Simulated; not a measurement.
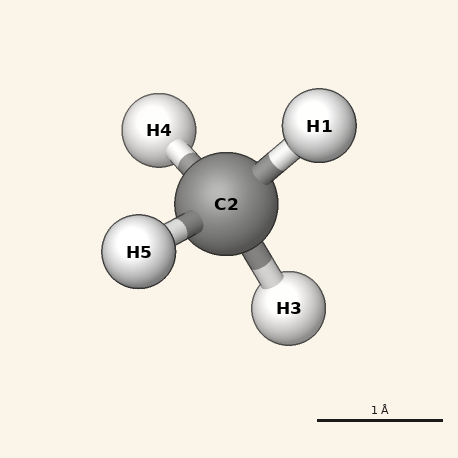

Numbered structure. Computed geometry: PBE0-D4/def2-TZVP optimisation.

Give the bond lengths.

```
 bond  length (Å)
H1–C2       1.090
C2–H3       1.090
C2–H4       1.090
C2–H5       1.090
```

The PBE0-D4/def2-TZVP relaxation behind this (5 atoms in its input) took 0.5 s of wall time on 8 threads of Intel Xeon at 2.6 GHz. The host was shared, so the time is rough. The program was a development build.
